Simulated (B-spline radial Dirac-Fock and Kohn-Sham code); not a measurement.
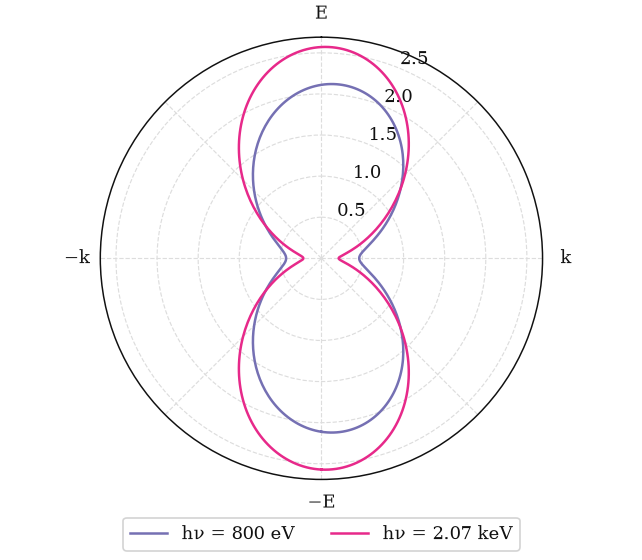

Angular distribution of photoelectrons from P3 (6p3/2) in the plane of the polarisation E (up) and the photon direction k (right), relative to an isotropic one. It refers to neutral Ra. The calculation used a Dirac–Hartree–Slater potential; 1 + βP₂(cos θ) + (δ + γ cos²θ) sin θ cos φ with E1 and E1–E2 terms (a B-spline radial code).

Q: Is the pattern at 2.07 keV symmetric between forward and backward?

A: No: 45° forward of E it is 1.1 times the value 45° backward, from the non-dipole terms.

Q: What are β, γ and δ at 2.07 keV?

A: β = 1.571, γ = 0.135, δ = −0.005.
